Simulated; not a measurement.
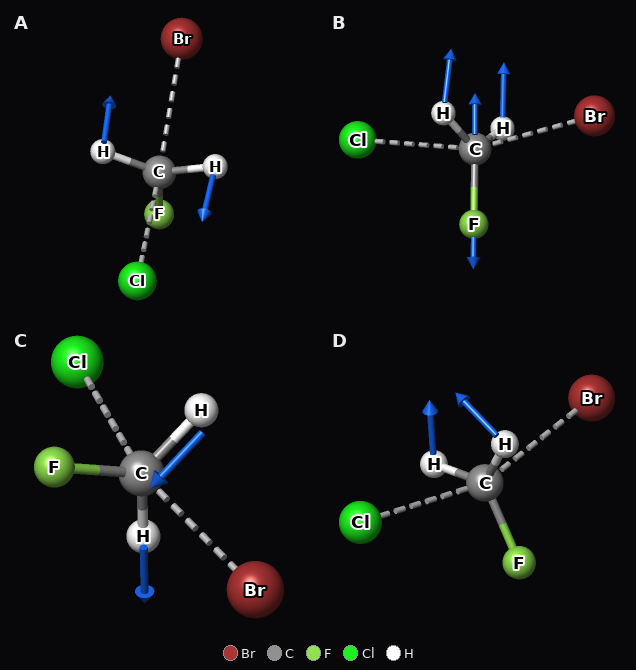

4 normal modes of one molecule or complex, as arrows. Broken sticks mark bonds that form or break. Charge −1, singlet. Harmonic vibrations computed with RKS PBE0-D4/def2-TZVPD at a stationary point of the same level. It is a saddle point of order 1.

### Match the panels to the wavenumbers 878 cm⁻¹, 1205 cm⁻¹, 1469 cm⁻¹, 3432 cm⁻¹.

A: 878 cm⁻¹
B: 1205 cm⁻¹
C: 3432 cm⁻¹
D: 1469 cm⁻¹

Timing: the PBE0-D4/def2-TZVPD vibrational analysis behind this (6 atoms in its input) took 39 s (wall time) on 4 threads of virtual AMD Turin. The host was shared, so the time is rough. The program was a development build.
